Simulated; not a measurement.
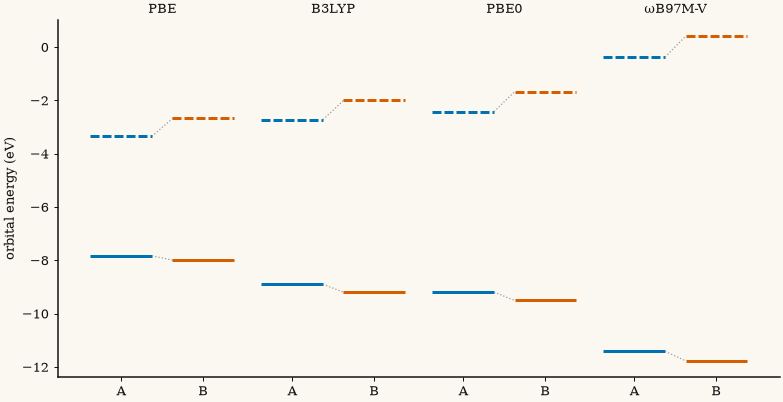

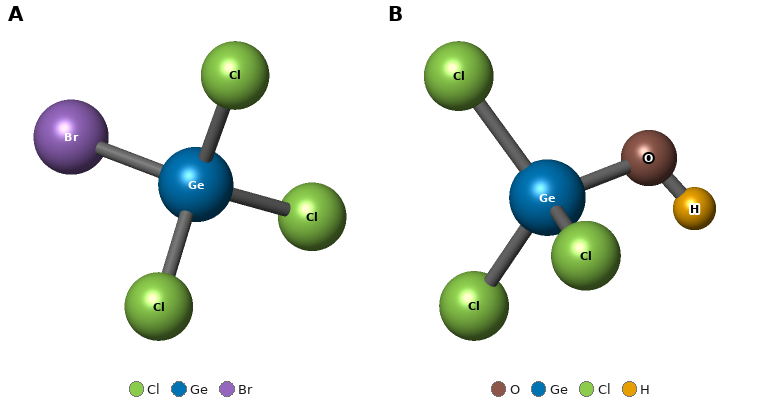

One change: A, GeBrCl₃ (SMILES [Cl][Ge]([Cl])([Cl])[Br]), becomes B, GeHOCl₃ (SMILES [OH][Ge]([Cl])([Cl])[Cl]). Br on Ge is replaced by OH. HOMO (solid) and LUMO (dashed) computed in def2-TZVPP at PBE0-D4/def2-TZVP geometries, both minima by their frequencies, gas phase. Empty levels above zero depend strongly on the basis.

Question: What does the change do to HOMO and LUMO?

Answer: PBE: the HOMO falls by 0.15 eV, the LUMO rises by 0.67 eV, and the separation goes from 4.49 to 5.31 eV. B3LYP: the HOMO falls by 0.30 eV, the LUMO rises by 0.72 eV, and the separation goes from 6.17 to 7.19 eV. PBE0: the HOMO falls by 0.31 eV, the LUMO rises by 0.74 eV, and the separation goes from 6.77 to 7.83 eV. ωB97M-V: the HOMO falls by 0.35 eV, the LUMO rises by 0.78 eV, and the separation goes from 11.04 to 12.18 eV.

Question: Do the functionals agree on the effect?

Answer: They agree on the direction for both levels; the HOMO shift lies between −0.35 and −0.15 eV and the LUMO shift between 0.67 and 0.78 eV, while the separations themselves differ by up to 6.9 eV between functionals.
